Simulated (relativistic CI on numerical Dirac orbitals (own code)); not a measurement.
**Run report: Mo²⁺, relativistic CI calculation**

System: Mo²⁺.
Method: Dirac-Coulomb-Breit CI, KLI orbitals optimised for each configuration, model QED (radiative potential, 1s self-energy scaled to tabulated hydrogen-like ionisation energies), valence Slater integrals scaled by 0.9, Kramers-Heisenberg scattering through one core-hole configuration in a parametric crystal field (relativistic CI on numerical Dirac orbitals, in-house).

The input:
```
atom Mo  Z=42  charge=2  electrons=40
nucleus A=98  rms_radius_fm=4.4091
hamiltonian dirac-coulomb  breit=on  qed=on  c_scale=1
orbitals kli  potential=per-configuration
slater_scale 0.9
correlation none
mixing on
configurations
  [Kr] 4d4
  [Ne] 3s2 3p5 3d10 4s2 4p6 4d5
end
rixs M2,3 T=300 core_hole_width=1.2
crystal_field Oh 10Dq=22500
```

Hardware: 1 CPU thread, shared host.

Launched within a batch (the task file carries these settings):
```bash
python <driver script> task.json out
```

The program writes its results to a structured record and prints no log; tables and figures of this report are taken from that record.

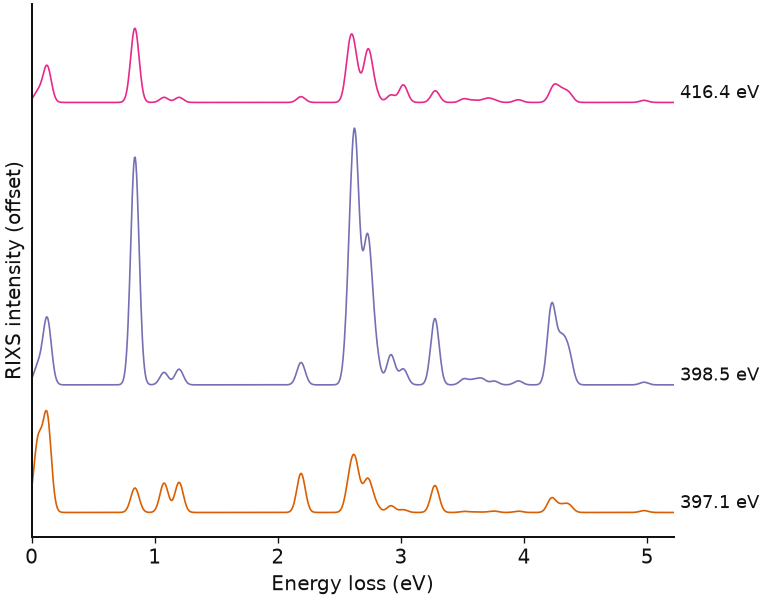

**Figure 1.** Resonant inelastic X-ray scattering at the M₂,₃ edge of Mo²⁺ (molybdenum, Z = 42), [Kr] 4d⁴, in a field of Oh symmetry with 10Dq = 22,500 cm⁻¹, for three incident energies; the elastic line is left out and the lowest final levels are broadened by a Gaussian of 0.08 eV. Computed by the Kramers–Heisenberg formula on Dirac–Coulomb–Breit multiplets, Slater integrals scaled by 0.9, 300 K, core-hole width 1.2 eV, all polarisations summed. At 397.1 eV the curve peaks at 0.12, 0.84, 1.1, 1.2, 2.2, 2.6, 2.7, 3.3 and 4.2 eV; among the strongest single levels are 0.0498 eV (T₁, S = 1.0, 37 %), 0.124 eV (E, S = 1.0, 28 %) and 0.126 eV (T₂, S = 1.0, 23 %). At 398.5 eV the curve peaks at 0.12, 0.84, 2.2, 2.6, 2.7, 2.9, 3.3 and 4.2 eV; among the strongest single levels are 2.63 eV (T₁, S = 1.0, 100 %), 2.73 eV (T₁, S = 1.0, 42 %) and 0.842 eV (A₁, S = 2.0, 40 %). At 416.4 eV the curve peaks at 0.12, 0.84, 2.2, 2.6, 2.7, 2.9, 3.0, 3.3 and 4.3 eV; among the strongest single levels are 2.73 eV (T₁, S = 1.0, 18 %), 2.58 eV (T₁, S = 1.0, 18 %) and 2.63 eV (T₁, S = 1.0, 12 %). Percentages refer to the strongest inelastic level of all.

Results in brief:

| quantity | value |
| --- | --- |
| outcome | converged |
| CPU time | 2.7 s |

Notes:

Caveats: free-ion energies: absolute edge positions are off by a few eV from solids; atomic spin-orbit and Slater integrals without covalency; the configuration is the one typed, which at low charge need not be the free ion's ground configuration.
